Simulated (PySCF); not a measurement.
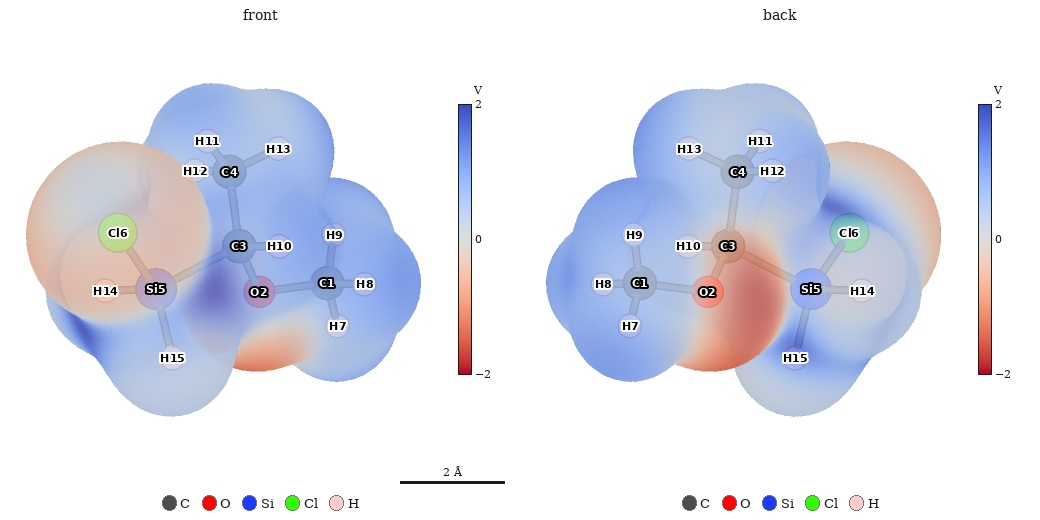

C₃H₉ClOSi. The molecular electrostatic potential painted on the density surface at 0.004 e/bohr³, seen from the front and from behind; the colour scale runs from red (negative) to blue (positive).

Geometry: GFN2-xTB.

Method: PBE0/pcSseg-1, SCF density, gas phase, non-relativistic (PySCF).

```yaml
atoms:
  - { symbol: C, position_ang: [2.1461, -0.0678, -0.1171] }
  - { symbol: O, position_ang: [0.8811, -0.2657, -0.6952] }
  - { symbol: C, position_ang: [-0.2160, -0.2103, 0.2100] }
  - { symbol: C, position_ang: [-0.4970, 1.2014, 0.7250] }
  - { symbol: Si, position_ang: [-1.6269, -0.9525, -0.8501] }
  - { symbol: Cl, position_ang: [-3.3148, -0.9941, 0.2553] }
  - { symbol: H, position_ang: [2.8765, -0.2875, -0.8941] }
  - { symbol: H, position_ang: [2.3020, -0.7448, 0.7319] }
  - { symbol: H, position_ang: [2.2842, 0.9640, 0.2228] }
  - { symbol: H, position_ang: [0.0077, -0.8550, 1.0772] }
  - { symbol: H, position_ang: [-1.4195, 1.2025, 1.3006] }
  - { symbol: H, position_ang: [-0.6033, 1.8870, -0.1127] }
  - { symbol: H, position_ang: [0.3054, 1.5594, 1.3681] }
  - { symbol: H, position_ang: [-1.8542, -0.1104, -2.0192] }
  - { symbol: H, position_ang: [-1.2757, -2.3182, -1.2244] }
```

> Describe the electrostatic potential map.

The most negative region (about −1.4 V) lies over O2, the most positive (about +1.8 V) over Si5. O2 is a likely acceptor of a hydrogen bond.

> What dipole moment does the calculation give?

Its dipole moment is 2.14 D.

The PBE0/pcSseg-1 NMR shielding run behind this (15 atoms in its input) took 41 s (wall time) on one thread of Arm Neoverse V1, with a peak memory of 0.72 GiB. The host was shared with other jobs, which can slow a run.
